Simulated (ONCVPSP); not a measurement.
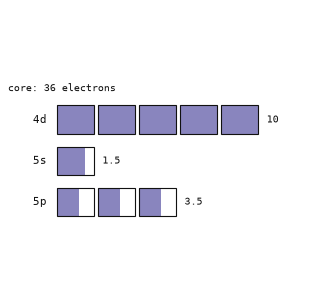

**Figure 1.** The valence shells of the reference configuration: a box for each of the 2l + 1 orbitals, shaded by the share of the shell that is filled, with the electron count at the right.

Pseudopotential generation for Sb

System: antimony (Sb, Z = 51), core [Kr], reference valence 4d10 5s1.5 5p3.5, valence charge 15.
Method: ONCV potential, PBE, scalar-relativistic, made with ONCVPSP 4.0.1.

Input file:
```
# ATOM AND REFERENCE CONFIGURATION
# atsym  z   nc   nv     iexc    psfile
  Sb 51.00    8    3        4      upf
#
#   n    l    f
    1    0    2.00
    2    0    2.00
    2    1    6.00
    3    0    2.00
    3    1    6.00
    3    2   10.00
    4    0    2.00
    4    1    6.00
    4    2   10.00
    5    0    1.50
    5    1    3.50
#
# PSEUDOPOTENTIAL AND OPTIMIZATION
# lmax
    2
#
#   l,   rc,      ep,       ncon, nbas, qcut
    0    1.60    0.00    4    7    3.40
    1    1.85    0.00    4    7    3.70
    2    0.95    0.00    3    6    8.90
#
# LOCAL POTENTIAL
# lloc, lpopt,  rc(5),   dvloc0
    2    5    0.95    0.00
#
# VANDERBILT-KLEINMAN-BYLANDER PROJECTORs
# l, nproj, debl
    0    1    1.30
    1    2    2.90
    2    0    1.40
#
# MODEL CORE CHARGE
# icmod, fcfact, rcfact
    3    2.50    1.25
#
# LOG DERIVATIVE ANALYSIS
# epsh1, epsh2, depsh
   -3.00    5.00    0.02
#
# OUTPUT GRID
# rlmax, drl
    6.00    0.01
#
# TEST CONFIGURATIONS
# ncnf
    4
# nvcnf
#   n    l    f
    3
    4    2   10.00
    5    0    2.00
    5    1    3.00
#
    3
    4    2   10.00
    5    0    2.00
    5    1    2.00
#
    3
    4    2   10.00
    5    0    2.00
    5    1    1.00
#
    3
    4    2   10.00
    5    0    1.00
    5    1    0.00
#
```

Hardware: 1 CPU thread, shared host.

Launched with:
```bash
oncvpsp.x < Sb.dat > Sb.out
```

Output (extracts):
```
ONCVPSP  (Optimized Norm-Conservinng Vanderbilt PSeudopotential)
scalar-relativistic version 4.0.1

#   n    l    f        energy (Ha)
    1    0    2.00    -1.1137453E+03
    2    0    2.00    -1.6950191E+02
    2    1    6.00    -1.5216901E+02
    3    0    2.00    -3.3253590E+01
    3    1    6.00    -2.7604036E+01
    3    2   10.00    -1.8985204E+01
    4    0    2.00    -5.4968786E+00
    4    1    6.00    -3.7677725E+00
    4    2   10.00    -1.2574281E+00
    5    0    1.50    -4.8643357E-01
    5    1    3.50    -1.8826308E-01

Reference configufation results
  iterations    25
  all-electron total energy (Ha)   -6.48130275D+03

Begin loop to  construct optimized pseudo wave functions
and semi-local pseudopoentials for all angular momenta

Calculating optimized projector #   1

 for l=   0

    Fraction of norm inside rc  0.205485
    Optimizing pswf for qcut=   3.39 a_B^-1,  ecut=   5.75 Ha
    Residual kinetic energy error=  5.14D-03 Ha

    Energy error per electron        Cutoff
         Ha          eV             Ha
         0.01000     0.27211        4.76
         0.00100     0.02721       38.18
         0.00010     0.00272       49.30
         0.00001     0.00027       73.47

   Wellstate for l =  1  n =  7
     eigenvalue =   2.7117
     asymptotic potential =   3.2117
     half-point radius =  3.7146

Calculating optimized projector #   1

 for l=   1

    Fraction of norm inside rc  0.157409
    Optimizing pswf for qcut=   3.71 a_B^-1,  ecut=   6.87 Ha
    Residual kinetic energy error=  7.13D-04 Ha

    Energy error per electron        Cutoff
         Ha          eV             Ha
         0.01000     0.27211        1.79
         0.00100     0.02721        6.25
         0.00010     0.00272       37.61
         0.00001     0.00027       47.29

Calculating optimized projector #   2

 for l=   1

    Fraction of norm inside rc  0.119739
    Optimizing pswf for qcut=   3.71 a_B^-1,  ecut=   6.87 Ha
    Residual kinetic energy error=  5.64D-02 Ha

    Energy error per electron        Cutoff
         Ha          eV             Ha
         0.01000     0.27211       35.83
         0.00100     0.02721       57.48
         0.00010     0.00272       67.17
         0.00001     0.00027      101.74

Calculating optimized projector #   1

 for l=   2

    Fraction of norm inside rc  0.481517
    Optimizing pswf for qcut=   8.91 a_B^-1,  ecut=  39.73 Ha
    Residual kinetic energy error=  5.01D-03 Ha

    Energy error per electron        Cutoff
         Ha          eV             Ha
         0.01000     0.27211       36.60
         0.00100     0.02721       70.48
         0.00010     0.00272      145.21

Construct Vanderbilt / Kleinmman-Bylander projectors

B matrix Hermiticity error, ll=   1
   1   2   -1.6700E-04

  Orthonormal projector coefficients  1.3613E+01  2.4263E+00

Model core correction analysis
  based on d2Exc/dn_idn_j

d2excae - all-electron derivatives

   -2.377738D-02   -6.537697D-03   -3.029409D-03
   -6.537342D-03   -2.546497D-02   -2.029440D-02
   -3.029267D-03   -2.029386D-02   -2.180657D-02

d2excps - pseudofunction derivatives with no core correction

   -3.773894D-02   -7.788388D-03   -3.441923D-03
   -7.787938D-03   -2.635797D-02   -2.074895D-02
   -3.441795D-03   -2.074863D-02   -2.199197D-02

rms 2nd derivative error    4.709791E-03

rmatch, rhocmatch    0.8617   15.9168

Teter function model core charge with specified parameters

d2excps - pseudofunction derivatives with core correction

   -3.169723D-02   -7.652123D-03   -3.402878D-03
   -7.651699D-03   -2.629932D-02   -2.072448D-02
   -3.402751D-03   -2.072414D-02   -2.198166D-02

rms 2nd derivative error    2.719962E-03

Pseudoatom total energy  -80.855472

Diagnostic tests using Vanderbilt-Kleinman-Bylander pseudopotentials
  1 or more projectors used as specified by nproj input data

   l    rcore       rmatch      e in        delta e   norm test  slope test

   0   1.6052665   1.6540058  -0.4864336   0.0000008   1.0000044   0.9999910

   1   1.8530992   1.9093633  -0.1882631   0.0000022   1.0000146   1.0000078
   1   1.8530992   1.9093633   2.7117369   0.0000035   1.0001495   1.0001495

   2   0.9539438   0.9829076  -1.2574281  -0.0000491   0.9999966   0.9999294

 Testing for bound ghosts
   n   l    E NL Schr. Eq   E Basis Diag.   E Cutoff

       0                       -8.046430     48.05  WARNING - GHOST(-)
   1   0       -0.486433       -0.474522     48.05

   2   1       -0.188261       -0.168550     63.95

 Testing for highly-localized positive-energy ghosts
       l    <radius>/rc     E Basis Diag.   E Cutoff

       1        0.459291        1.312700     63.95  WARNING - GHOST(+)

Test configuration 0

   n   l     f        eae           eps        diff
   1   0  2.0000-1113.74532235
   2   0  2.0000 -169.50190822
   2   1  6.0000 -152.16900878
   3   0  2.0000  -33.25359001
   3   1  6.0000  -27.60403556
   3   2 10.0000  -18.98520446
   4   0  2.0000   -5.49687861
   4   1  6.0000   -3.76777252
   4   2 10.0000   -1.25742811   -1.25747718   -4.91D-05
   5   0  1.5000   -0.48643357   -0.48643281    7.57D-07
   5   1  3.5000   -0.18826308   -0.18826092    2.16D-06

    Total energies and differences
      AE_ref= -6.48130275D+03  AE_tst= -6.48130275D+03  dif=  0.00D+00
      PS_ref= -8.08554725D+01  PS_tst= -8.08554725D+01  dif= -1.42D-14
      PSP excitation error=  1.42D-14

Test configuration 1

   n   l     f        eae           eps        diff
   1   0  2.0000-1113.71769235
   2   0  2.0000 -169.47480926
   2   1  6.0000 -152.14197159
   3   0  2.0000  -33.22614957
   3   1  6.0000  -27.57660970
   3   2 10.0000  -18.95781436
   4   0  2.0000   -5.46955942
   4   1  6.0000   -3.74060781
   4   2 10.0000   -1.23138386   -1.23128201    1.02D-04
   5   0  2.0000   -0.47152657   -0.47159286   -6.63D-05
   5   1  3.0000   -0.17742736   -0.17746890   -4.15D-05

    Total energies and differences
      AE_ref= -6.48130275D+03  AE_tst= -6.48145081D+03  dif= -1.48D-01
      PS_ref= -8.08554725D+01  PS_tst= -8.10035543D+01  dif= -1.48D-01
      PSP excitation error=  1.97D-05

Test configuration 2

   n   l     f        eae           eps        diff
   1   0  2.0000-1114.03413789
   2   0  2.0000 -169.78975401
   2   1  6.0000 -152.45709383
   3   0  2.0000  -33.54052377
   3   1  6.0000  -27.89099726
   3   2 10.0000  -19.27218047
   4   0  2.0000   -5.78291286
   4   1  6.0000   -4.05387737
   4   2 10.0000   -1.54373569   -1.54179073    1.94D-03
   5   0  2.0000   -0.75847059   -0.75833896    1.32D-04
   5   1  2.0000   -0.44074538   -0.44071062    3.48D-05

    Total energies and differences
      AE_ref= -6.48130275D+03  AE_tst= -6.48114516D+03  dif=  1.58D-01
      PS_ref= -8.08554725D+01  PS_tst= -8.06978114D+01  dif=  1.58D-01
      PSP excitation error= -6.94D-05

Test configuration 3

   n   l     f        eae           eps        diff
   1   0  2.0000-1114.40503870
   2   0  2.0000 -170.15759820
   2   1  6.0000 -152.82527887
   3   0  2.0000  -33.90719696
   3   1  6.0000  -28.25769439
   3   2 10.0000  -19.63884373
   4   0  2.0000   -6.14729266
   4   1  6.0000   -4.41798677
   4   2 10.0000   -1.90576267   -1.90056063    5.20D-03
   5   0  2.0000   -1.08105357   -1.08046764    5.86D-04
   5   1  1.0000   -0.73798249   -0.73766604    3.16D-04

    Total energies and differences
      AE_ref= -6.48130275D+03  AE_tst= -6.48055833D+03  dif=  7.44D-01
      PS_ref= -8.08554725D+01  PS_tst= -8.01109847D+01  dif=  7.44D-01
      PSP excitation error= -6.69D-05

Test configuration 4

   n   l     f        eae           eps        diff
   1   0  2.0000-1115.32675351
   2   0  2.0000 -171.06701566
   2   1  6.0000 -153.73569551
   3   0  2.0000  -34.81308228
   3   1  6.0000  -29.16361851
   3   2 10.0000  -20.54461307
   4   0  2.0000   -7.04324223
   4   1  6.0000   -5.31199370
   4   2 10.0000   -2.78861785   -2.77383589    1.48D-02
   5   0  1.0000   -1.82954967   -1.82596495    3.58D-03

    Total energies and differences
      AE_ref= -6.48130275D+03  AE_tst= -6.47803337D+03  dif=  3.27D+00
      PS_ref= -8.08554725D+01  PS_tst= -7.75886531D+01  dif=  3.27D+00
      PSP excitation error=  2.57D-03
```

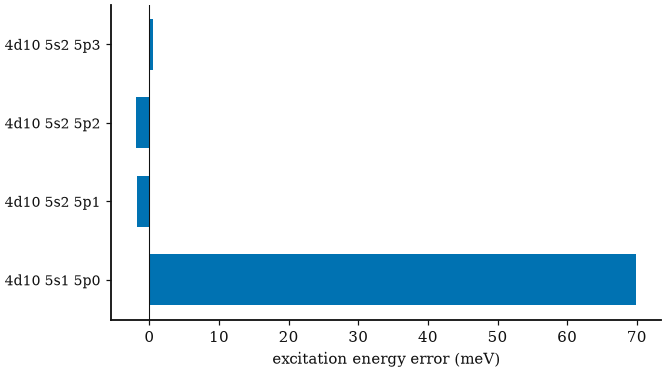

**Figure 2.** Errors, all-electron minus pseudo, of the energies of valence configurations relative to the unpolarised reference 4d10 5s1.5 5p3.5.

- Worst configuration: 4d10 5s1 5p0 (charge +4): the error is +70 meV on an all-electron energy of +88.96 eV relative to the reference, or 0.079 %.
- Errors in meV: 4d10 5s2 5p3: +0.5; 4d10 5s2 5p2: -1.9; 4d10 5s2 5p1: -1.8; 4d10 5s1 5p0: +70.
- Configurations within 10 meV and within 50 meV: 3 and 3 of 4. The potential isn't sound: its ghost test gives GHOST(-) flagged for s at -219.0 eV; GHOST(+) flagged for p at 35.7 eV.

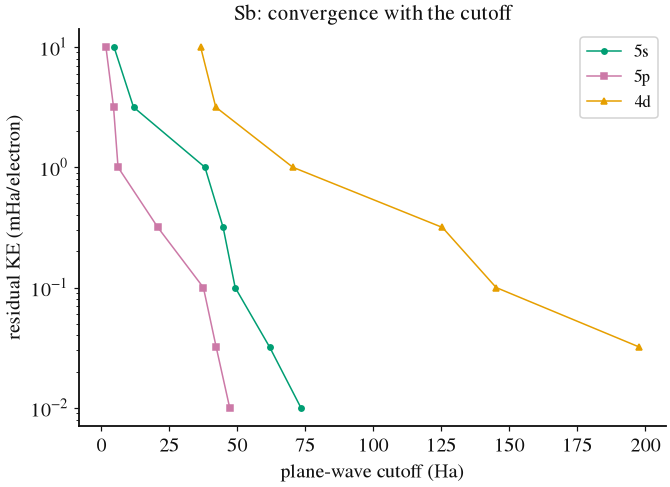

**Figure 3.** Residual kinetic energy of the pseudo-waves (the first of each channel, and further valence shells) beyond the plane-wave cutoff, as the generator prints it.

- Cutoffs for 1 mHa per electron: 4d: 70 Ha; 5s: 38 Ha; 5p: 6.3 Ha.
- Hardest wave at 1 mHa per electron: 4d, with rc = 0.95 bohr and qcut = 8.9 1/bohr. The optimisation minimises, but can't always remove, the kinetic energy above qcut²/2 = 39.6 Ha, and a larger rc would as a rule soften the wave at some cost in transferability.
- Cutoffs for the occupied states: 70 Ha for 1 mHa and 145 Ha for 0.1 mHa per electron. The first is set by 4d.

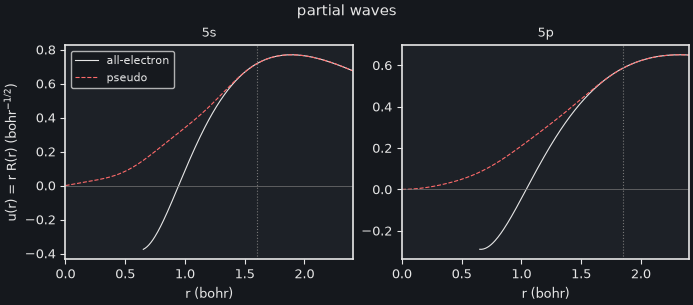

**Figure 4.** Partial waves u(r) = r R(r), all-electron (solid) and pseudo (dashed). Dotted lines mark the matching radii. The innermost oscillations of some all-electron curves aren't drawn. Pseudo-waves: 5s has no node; 5p has no node.

Key numbers:

- outcome: generated, with a ghost state
- cutoffs needed: 70 Ha and 145 Ha (the cutoffs at which the residual kinetic energy of the hardest occupied pseudo-wave falls to 1 and 0.1 mHa per electron)
- ghost test: GHOST(-) flagged for s at -219.0 eV; GHOST(+) flagged for p at 35.7 eV
- largest excitation error: +70 meV (all-electron minus pseudo) for 4d10 5s1 5p0, out of 4 test configurations
- rms error of d²Exc/dni dnj: 4.71 mHa without and 2.72 mHa with the model core
- clearest signs, in the scattering phases, of states that the all-electron atom lacks: p near 1.3 Ha
- range over which the phases arctan(r R′/R) at the test radius agree within 0.05 rad (a looser test near the poles than one of phase shifts): s: up to about 0.5 Ha; p: up to about 1.2 Ha; d: over the whole range computed; f: not judged, local potential alone
- wall time: 4.4 s

Notes:

The potential has a bound ghost state, so it can't be used as it stands. The scattering phases part by more than π/2 and stay apart in s from about 2.8 Ha: a level there is either far displaced or one that only the pseudo-atom has.
